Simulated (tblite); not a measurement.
## Geometry relaxation of C7H11NOSi (part 1 of 4)

- system: C7H11NOSi
- method: GFN2-xTB geometry optimisation, gas phase (tblite 0.8.0)

It belongs to a series of runs on one base structure; here: H on C replaced by allyl.

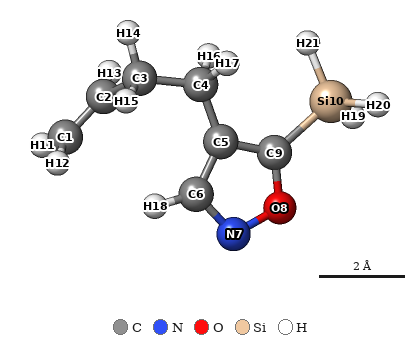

*The input geometry (ball-and-stick view, seen at a tilt; atoms are numbered from 1 in the order of the input).*

Bond lengths as drawn: C–C 1.32 to 1.49 Å, C–H 1.08 to 1.15 Å, C–N 1.36 Å, C–O 1.32 Å, C–Si 1.85 Å, H–Si 1.46 to 1.49 Å and N–O 1.31 Å.

## Input file
```
{"job": {"kind": "relax", "xc": "GFN2-xTB", "basis": "xTB"}, "charge": 0, "multiplicity": 1}
C      3.089900    -0.540700     0.005800
C      2.231900     0.325500     0.501100
C      1.379000     1.246900    -0.252300
C     -0.060800     0.997700     0.039200
C     -0.588200    -0.332700    -0.280500
C     -0.062400    -1.386500    -0.997300
N     -0.977400    -2.391600    -1.019400
O     -2.033700    -1.990700    -0.349400
C     -1.853400    -0.763700     0.106500
Si    -3.126400     0.146000     1.087800
H      3.646900    -1.156000     0.723400
H      3.232500    -0.668600    -1.078300
H      2.140500     0.383900     1.620800
H      1.692100     2.292300     0.045000
H      1.659500     1.186700    -1.312600
H     -0.201200     1.178400     1.167000
H     -0.670800     1.827000    -0.415300
H      0.893000    -1.494300    -1.487200
H     -3.630500    -0.763900     2.118900
H     -4.253700     0.553200     0.254500
H     -2.515700     1.368200     1.676500
```

The first line tells a small driver script what to run in tblite; the rest is the geometry in Å.

Run on 1 CPU thread, shared host.

Launched with:
```bash
OMP_NUM_THREADS=1 python <driver script> task.json out
```

## What the program printed
```
step      E/eV     max force
  0    -795.29696    2.687
  1    -795.57629    0.731
  2    -795.61598    0.467
  3    -795.63784    0.458
  4    -795.65264    0.346
  5    -795.66557    0.287
  6    -795.67593    0.219
  7    -795.68076    0.151
  8    -795.68405    0.138
  9    -795.68737    0.144
 10    -795.69112    0.172
 11    -795.69463    0.167
 12    -795.69825    0.172
 13    -795.70258    0.188
 14    -795.70773    0.185
 15    -795.71290    0.186
 16    -795.71710    0.151
 17    -795.72037    0.137
 18    -795.72349    0.125
 19    -795.72670    0.138
 20    -795.72987    0.144
 21    -795.73285    0.146
 22    -795.73523    0.128
 23    -795.73690    0.114
 24    -795.73814    0.085
 25    -795.73923    0.085
 26    -795.74031    0.099
 27    -795.74124    0.067
 28    -795.74198    0.060
 29    -795.74269    0.068
 30    -795.74348    0.065
 31    -795.74422    0.059
 32    -795.74475    0.045
 33    -795.74513    0.038
 34    -795.74548    0.042
 35    -795.74585    0.048
 36    -795.74615    0.033
 37    -795.74635    0.027
 38    -795.74652    0.034
 39    -795.74671    0.032
 40    -795.74687    0.025
 41    -795.74698    0.021
 42    -795.74706    0.020
 43    -795.74713    0.019
 44    -795.74720    0.019
 45    -795.74726    0.018
 46    -795.74732    0.018
 47    -795.74739    0.026
 48    -795.74747    0.024
 49    -795.74753    0.015
 50    -795.74759    0.017
 51    -795.74765    0.020
 52    -795.74773    0.026
 53    -795.74780    0.021
 54    -795.74785    0.012
 55    -795.74789    0.016
 56    -795.74795    0.021
 57    -795.74803    0.026
 58    -795.74811    0.028
 59    -795.74821    0.032
 60    -795.74833    0.033
 61    -795.74852    0.032
 62    -795.74876    0.036
 63    -795.74903    0.035
 64    -795.74929    0.041
 65    -795.74956    0.041
 66    -795.74983    0.038
 67    -795.75010    0.038
 68    -795.75032    0.032
 69    -795.75052    0.031
 70    -795.75074    0.039
 71    -795.75098    0.045
 72    -795.75119    0.040
 73    -795.75136    0.031
 74    -795.75151    0.032
 75    -795.75171    0.044
 76    -795.75197    0.053
 77    -795.75229    0.052
 78    -795.75263    0.044
 79    -795.75288    0.032
 80    -795.75311    0.035
 81    -795.75338    0.036
 82    -795.75363    0.042
 83    -795.75391    0.046
 84    -795.75430    0.052
 85    -795.75482    0.052
 86    -795.75528    0.062
 87    -795.75547    0.078
 88    -795.75602    0.039
 89    -795.75634    0.031
 90    -795.75671    0.034
 91    -795.75699    0.044
 92    -795.75730    0.044
 93    -795.75758    0.032
 94    -795.75784    0.037
 95    -795.75807    0.033
 96    -795.75827    0.045
 97    -795.75852    0.038
 98    -795.75872    0.028
 99    -795.75886    0.025
100    -795.75898    0.023
101    -795.75921    0.031
102    -795.75946    0.035
103    -795.75974    0.037
104    -795.76003    0.046
105    -795.76044    0.045
106    -795.76116    0.078
107    -795.76217    0.082
108    -795.76328    0.076
109    -795.76432    0.091
110    -795.76561    0.088
111    -795.76740    0.081
112    -795.76946    0.110
113    -795.77137    0.117
114    -795.77306    0.097
115    -795.77477    0.109
116    -795.77714    0.121
117    -795.77944    0.120
118    -795.78145    0.203
119    -795.78418    0.192
120    -795.78687    0.138
121    -795.78694    0.233
122    -795.79003    0.105
123    -795.79128    0.082
124    -795.79305    0.095
125    -795.79593    0.112
126    -795.79722    0.106
127    -795.79861    0.094
128    -795.79990    0.075
129    -795.80098    0.078
130    -795.80326    0.093
131    -795.80519    0.104
132    -795.80682    0.143
133    -795.80912    0.126
134    -795.81116    0.097
135    -795.81368    0.118
136    -795.81457    0.081
137    -795.81575    0.146
138    -795.81720    0.094
139    -795.81798    0.086
140    -795.81865    0.062
141    -795.81910    0.076
142    -795.81948    0.039
143    -795.81995    0.050
144    -795.82045    0.053
145    -795.82091    0.048
146    -795.82144    0.055
147    -795.82181    0.049
148    -795.82220    0.047
149    -795.82263    0.041
150    -795.82309    0.061
151    -795.82352    0.070
152    -795.82376    0.094
153    -795.82445    0.076
154    -795.82511    0.061
155    -795.82633    0.078
156    -795.82719    0.083
157    -795.82860    0.078
158    -795.82996    0.098
159    -795.83126    0.094
160    -795.83190    0.101
161    -795.83285    0.069
162    -795.83363    0.053
163    -795.83472    0.062
164    -795.83504    0.036
165    -795.83539    0.026
166    -795.83554    0.026
167    -795.83561    0.018
168    -795.83568    0.019
169    -795.83576    0.021
170    -795.83583    0.018
171    -795.83594    0.019
172    -795.83604    0.018
173    -795.83613    0.017
174    -795.83620    0.018
175    -795.83627    0.019
176    -795.83635    0.024
177    -795.83643    0.022
178    -795.83653    0.022
179    -795.83666    0.021
180    -795.83681    0.018
181    -795.83697    0.022
182    -795.83714    0.024
183    -795.83736    0.031
184    -795.83768    0.035
185    -795.83812    0.047
186    -795.83865    0.050
187    -795.83916    0.050
188    -795.83961    0.041
189    -795.83996    0.046
190    -795.84010    0.044
191    -795.84041    0.043
192    -795.84061    0.025
193    -795.84084    0.021
194    -795.84094    0.023
195    -795.84103    0.022
196    -795.84110    0.021
197    -795.84115    0.018
198    -795.84119    0.012
199    -795.84121    0.010
200    -795.84123    0.011
201    -795.84125    0.010
202    -795.84126    0.007
```

## Trajectory as extended XYZ (Å, eV, eV/Å), 39 of the 203 frames kept, from step=0 to step=202
```
21
Properties=species:S:1:pos:R:3:forces:R:3 step=0 energy=-795.29696
C     3.0899   -0.5407    0.0058    0.3290  -0.4670   0.0160
C     2.2319    0.3255    0.5011    0.4610  -0.4330   1.7120
C     1.3790    1.2469   -0.2523    1.3970   1.3360  -0.6700
C    -0.0608    0.9977    0.0392   -1.0080   1.9520   1.5470
C    -0.5882   -0.3327   -0.2805   -0.6670   0.4740   0.2150
C    -0.0624   -1.3865   -0.9973   -0.9600  -1.9350  -0.4320
N    -0.9774   -2.3916   -1.0194    2.1770   0.5880  -0.7120
O    -2.0337   -1.9907   -0.3494   -0.6480  -0.1700   0.1910
C    -1.8534   -0.7637    0.1065    0.6180   0.5850   0.0010
Si   -3.1264    0.1460    1.0878   -0.5920   0.3810   0.6360
H     3.6469   -1.1560    0.7234   -0.0940   0.1520  -0.8200
H     3.2325   -0.6686   -1.0783    0.0800   0.0020   0.8170
H     2.1405    0.3839    1.6208   -0.0140  -0.0030  -1.1060
H     1.6921    2.2923    0.0450   -0.5850  -0.7200  -0.1110
H     1.6595    1.1867   -1.3126   -0.4330  -0.1760  -0.0180
H    -0.2012    1.1784    1.1670    0.1570  -0.3440  -1.2160
H    -0.6708    1.8270   -0.4153    0.2670  -0.8270   0.0460
H     0.8930   -1.4943   -1.4872   -0.3950  -0.0690   0.1520
H    -3.6305   -0.7639    2.1189    0.0680   0.0480   0.0310
H    -4.2537    0.5532    0.2545    0.0050   0.0290  -0.1410
H    -2.5157    1.3682    1.6765   -0.1620  -0.4030  -0.1360
21
Properties=species:S:1:pos:R:3:forces:R:3 step=5 energy=-795.66557
C     3.0941   -0.5550    0.0262    0.1010  -0.0410   0.0460
C     2.2579    0.3262    0.5301    0.0620  -0.0090   0.0860
C     1.4211    1.2695   -0.2577   -0.0790   0.1000  -0.0190
C    -0.0533    1.0491    0.0627   -0.2470  -0.0590   0.0760
C    -0.6012   -0.2995   -0.2814   -0.0120  -0.0700   0.0070
C    -0.0800   -1.3997   -1.0008   -0.0200   0.0420  -0.0110
N    -0.9309   -2.3911   -1.0378    0.0250   0.2680   0.1000
O    -2.0264   -1.9925   -0.3551   -0.1360   0.0820   0.1110
C    -1.8452   -0.7417    0.1102   -0.0640   0.0240  -0.0160
Si   -3.1655    0.1507    1.1125    0.0290  -0.1770  -0.1320
H     3.6716   -1.1858    0.6717    0.1230  -0.2070   0.0070
H     3.2452   -0.6685   -1.0306    0.0630   0.0110  -0.1290
H     2.1346    0.3867    1.6016   -0.0220   0.0580   0.0980
H     1.6697    2.2919    0.0455    0.0360   0.0130  -0.0880
H     1.6202    1.1679   -1.3243   -0.0470  -0.0470  -0.0360
H    -0.1951    1.1755    1.1437    0.0500   0.0850  -0.1000
H    -0.6753    1.8045   -0.4314    0.1260  -0.0070  -0.0310
H     0.8661   -1.5050   -1.4799    0.1550   0.0150  -0.0780
H    -3.6306   -0.7685    2.1385   -0.0460  -0.0420   0.1240
H    -4.2583    0.5585    0.2358   -0.0390   0.0090  -0.0680
H    -2.5277    1.3435    1.6750   -0.0580  -0.0490   0.0510
21
Properties=species:S:1:pos:R:3:forces:R:3 step=11 energy=-795.69463
C     3.1202   -0.5613    0.0356   -0.0600   0.0010  -0.0030
C     2.2763    0.3180    0.5418   -0.0330   0.0480  -0.0270
C     1.4237    1.2573   -0.2546    0.0540   0.0150  -0.0750
C    -0.0570    1.0582    0.0678    0.0650  -0.0410  -0.0440
C    -0.6052   -0.2879   -0.2724    0.0060   0.0140  -0.0150
C    -0.0785   -1.3825   -1.0005   -0.0250   0.0540   0.0580
N    -0.9342   -2.3698   -1.0306    0.0180   0.0500  -0.0060
O    -2.0329   -1.9748   -0.3469    0.0500  -0.0180  -0.0660
C    -1.8527   -0.7251    0.1114    0.0220  -0.0610   0.0270
Si   -3.1940    0.1222    1.1101   -0.0150  -0.0200  -0.0140
H     3.6950   -1.2331    0.6510   -0.0030   0.0590   0.0090
H     3.2654   -0.6573   -1.0291    0.0200   0.0230   0.0130
H     2.1364    0.4027    1.6135    0.0600  -0.0710  -0.0230
H     1.6750    2.2891    0.0104    0.0790  -0.0140   0.0270
H     1.5987    1.1455   -1.3250    0.0350  -0.1250  -0.0240
H    -0.1961    1.2108    1.1401   -0.0450   0.0560   0.0370
H    -0.6518    1.8144   -0.4528    0.0360   0.0240  -0.0100
H     0.8744   -1.4906   -1.4847   -0.1400   0.0490   0.0760
H    -3.6440   -0.7757    2.1656   -0.0600  -0.0570   0.0000
H    -4.2656    0.5512    0.2151   -0.0490  -0.0530  -0.0180
H    -2.5621    1.3057    1.6883   -0.0170   0.0660   0.0770
21
Properties=species:S:1:pos:R:3:forces:R:3 step=16 energy=-795.71710
C     3.1340   -0.5645    0.0320    0.0310  -0.0110  -0.0110
C     2.2888    0.3090    0.5429    0.0380  -0.0280   0.0080
C     1.4420    1.2353   -0.2668   -0.0040  -0.0080   0.0420
C    -0.0432    1.0770    0.0715   -0.0270   0.0570  -0.0280
C    -0.6158   -0.2646   -0.2472   -0.0420  -0.0010   0.0440
C    -0.0887   -1.3501   -0.9815    0.0200   0.0350  -0.0580
N    -0.9341   -2.3420   -1.0361   -0.0090   0.0280  -0.0060
O    -2.0356   -1.9613   -0.3546   -0.0130   0.0110   0.0720
C    -1.8594   -0.7204    0.1308   -0.0570   0.0530   0.0320
Si   -3.2309    0.0920    1.1161   -0.0390   0.0750   0.0950
H     3.7034   -1.2420    0.6438    0.0590   0.0370   0.0130
H     3.2944   -0.6316   -1.0319   -0.0110  -0.0680  -0.0140
H     2.1668    0.3909    1.6151   -0.0560  -0.0480   0.0110
H     1.7248    2.2673   -0.0376    0.0220   0.0080  -0.0300
H     1.6061    1.0657   -1.3337   -0.0160  -0.0030   0.0490
H    -0.2130    1.2789    1.1347    0.1120  -0.0320  -0.0470
H    -0.5992    1.8398   -0.4799   -0.0840  -0.0080  -0.0640
H     0.8559   -1.4405   -1.4678    0.1440   0.0000  -0.0450
H    -3.6888   -0.8043    2.1770   -0.0330  -0.0340  -0.1060
H    -4.2907    0.5060    0.1925    0.0150  -0.0660   0.0600
H    -2.6257    1.2765    1.7349   -0.0490   0.0030  -0.0150
21
Properties=species:S:1:pos:R:3:forces:R:3 step=21 energy=-795.73285
C     3.1530   -0.5690    0.0289    0.0180   0.0000   0.0270
C     2.3000    0.2943    0.5456   -0.0590  -0.0360  -0.0070
C     1.4538    1.2182   -0.2695   -0.0370   0.0060  -0.0470
C    -0.0382    1.1001    0.0620   -0.0060   0.0030   0.0440
C    -0.6262   -0.2429   -0.2281    0.0500   0.0620  -0.0490
C    -0.0923   -1.3151   -0.9816   -0.0120  -0.0110   0.0250
N    -0.9353   -2.3096   -1.0386    0.0010  -0.0060   0.0360
O    -2.0338   -1.9439   -0.3415   -0.0040   0.0500   0.0170
C    -1.8682   -0.7030    0.1541    0.0930   0.0230  -0.0040
Si   -3.2614    0.0852    1.1394    0.0990  -0.0770  -0.0740
H     3.7337   -1.2344    0.6427    0.0600   0.0010   0.0050
H     3.3108   -0.6393   -1.0359   -0.0020  -0.0360   0.0210
H     2.1702    0.3626    1.6180   -0.0280  -0.0140   0.0000
H     1.7654    2.2509   -0.0789   -0.0250  -0.0290   0.0070
H     1.6078    1.0098   -1.3277    0.0220   0.0370  -0.0890
H    -0.1911    1.3217    1.1221   -0.0150   0.0350  -0.0220
H    -0.5889    1.8521   -0.5169    0.0420  -0.0450   0.0670
H     0.8640   -1.4010   -1.4589   -0.0900   0.0250   0.0150
H    -3.7367   -0.8451    2.1552   -0.0240  -0.0640   0.0080
H    -4.3119    0.4543    0.1946   -0.0590   0.0230   0.0000
H    -2.6836    1.2713    1.7695   -0.0250   0.0510   0.0200
21
Properties=species:S:1:pos:R:3:forces:R:3 step=27 energy=-795.74124
C     3.1667   -0.5754    0.0348    0.0050  -0.0080  -0.0110
C     2.2948    0.2760    0.5408    0.0170   0.0090  -0.0240
C     1.4592    1.2051   -0.2848    0.0220  -0.0090   0.0120
C    -0.0295    1.1135    0.0607    0.0190  -0.0110  -0.0390
C    -0.6224   -0.2242   -0.2232    0.0120  -0.0100  -0.0060
C    -0.0952   -1.2985   -0.9771   -0.0040  -0.0080   0.0120
N    -0.9380   -2.2932   -1.0267    0.0070  -0.0020   0.0030
O    -2.0322   -1.9234   -0.3252    0.0390  -0.0230  -0.0020
C    -1.8591   -0.6838    0.1675   -0.0160  -0.0150   0.0020
Si   -3.2692    0.0720    1.1440   -0.0630   0.0180   0.0090
H     3.7681   -1.2255    0.6463   -0.0200   0.0080   0.0320
H     3.3210   -0.6550   -1.0294    0.0280  -0.0050  -0.0080
H     2.1571    0.3438    1.6132   -0.0300   0.0160  -0.0400
H     1.7830    2.2342   -0.0971    0.0260  -0.0170   0.0010
H     1.6112    0.9942   -1.3467   -0.0180   0.0290   0.0530
H    -0.1821    1.3542    1.1153    0.0230  -0.0110   0.0290
H    -0.5763    1.8598   -0.5216   -0.0070   0.0620  -0.0250
H     0.8565   -1.3765   -1.4620   -0.0520  -0.0190  -0.0050
H    -3.7606   -0.8823    2.1331    0.0350  -0.0290   0.0000
H    -4.3311    0.4309    0.2043   -0.0080   0.0190  -0.0100
H    -2.7309    1.2712    1.7880   -0.0140   0.0050   0.0180
21
Properties=species:S:1:pos:R:3:forces:R:3 step=32 energy=-795.74475
C     3.1756   -0.5824    0.0355    0.0070   0.0290   0.0020
C     2.2966    0.2679    0.5304   -0.0220  -0.0080   0.0050
C     1.4649    1.2003   -0.2917   -0.0030   0.0180  -0.0110
C    -0.0243    1.1229    0.0560   -0.0050   0.0090   0.0120
C    -0.6242   -0.2149   -0.2199   -0.0280   0.0190  -0.0290
C    -0.0978   -1.2918   -0.9711   -0.0160   0.0070  -0.0270
N    -0.9371   -2.2887   -1.0160   -0.0110  -0.0080   0.0220
O    -2.0284   -1.9201   -0.3118   -0.0230   0.0040   0.0270
C    -1.8602   -0.6765    0.1754   -0.0050   0.0110   0.0020
Si   -3.2854    0.0674    1.1460    0.0190  -0.0050  -0.0050
H     3.7786   -1.2191    0.6601   -0.0390  -0.0110  -0.0020
H     3.3391   -0.6650   -1.0275    0.0370  -0.0070   0.0110
H     2.1399    0.3396    1.5989    0.0230  -0.0150   0.0200
H     1.8028    2.2237   -0.1014    0.0060   0.0210   0.0040
H     1.6094    0.9954   -1.3531    0.0080  -0.0060  -0.0330
H    -0.1705    1.3656    1.1124    0.0130  -0.0130  -0.0060
H    -0.5634    1.8794   -0.5247    0.0050  -0.0290   0.0040
H     0.8434   -1.3720   -1.4722    0.0270   0.0040   0.0040
H    -3.7574   -0.9121    2.1213    0.0160   0.0020  -0.0080
H    -4.3461    0.4286    0.2046    0.0050   0.0000   0.0020
H    -2.7642    1.2689    1.8028   -0.0150  -0.0210   0.0070
```

The GFN2-xTB geometry optimisation behind this (21 atoms in its input) took 1.8 s of wall time on one thread of Arm Neoverse V1, with a peak memory of 0.17 GiB. The machine was shared with other jobs.
